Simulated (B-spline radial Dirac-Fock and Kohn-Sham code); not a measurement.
Cm³²⁺, configuration [Kr] 4d10 4f14 5s2 5p2. Method: the impulse approximation on Dirac–Fock orbitals (average of configuration) (computed with a radial B-spline solver). Open shells are averaged over j.

What should this plot look like? Compton profiles of the subshells 1s1/2, 4d5/2, 4f7/2 and 5p3/2, per electron.

1s1/2: J(0) = 0.00693, half width 59 a.u., ⟨p⟩ = 121 a.u.; 4d5/2: J(0) = 0.0553, half width 8.1 a.u., ⟨p⟩ = 12.6 a.u.; 4f7/2: J(0) = 0.0425, half width 11 a.u., ⟨p⟩ = 13.7 a.u.; 5p3/2: J(0) = 0.131, half width 3.1 a.u., ⟨p⟩ = 6.71 a.u. Of these the tallest at pz = 0 is 5p3/2.

Here it is:

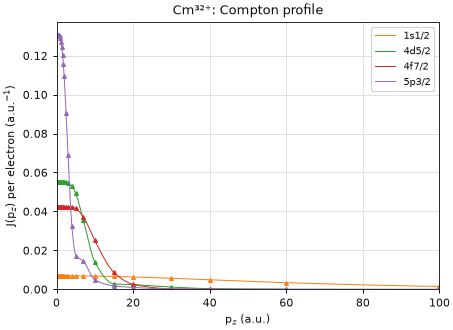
